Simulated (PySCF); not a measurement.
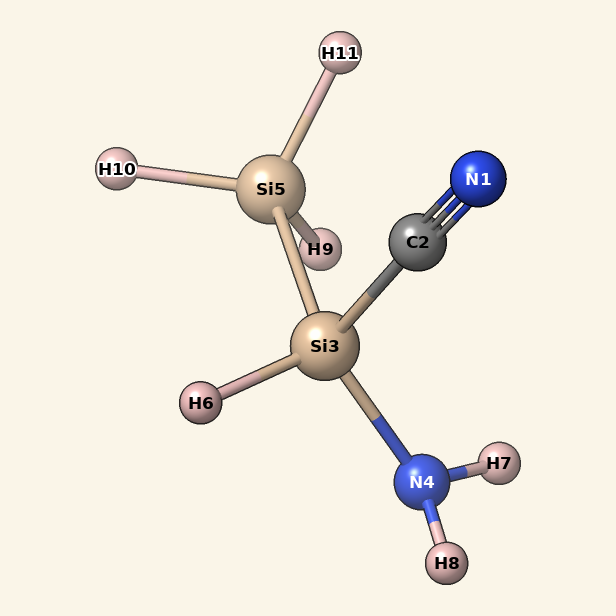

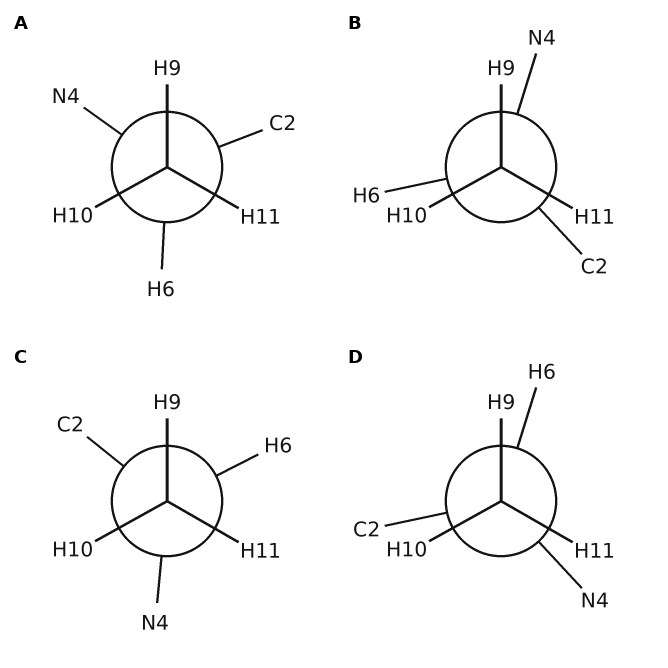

Distant atoms are faded towards the background colour. Bonds that would overlap in a projection are set slightly apart. Computed geometry: PBE0-D3(BJ)/def2-SVP optimisation. No frequency run is at hand to confirm it as a minimum.

Which Newman projection shows the view along Si5–Si3, with Si5 in front?

B. The torsion angle H9–Si5–Si3–N4 is 6°, synperiplanar (eclipsed).

The PBE0-D3(BJ)/def2-SVP geometry optimisation behind this (11 atoms in its input) took 20 s of wall time on one thread (processor not recorded).
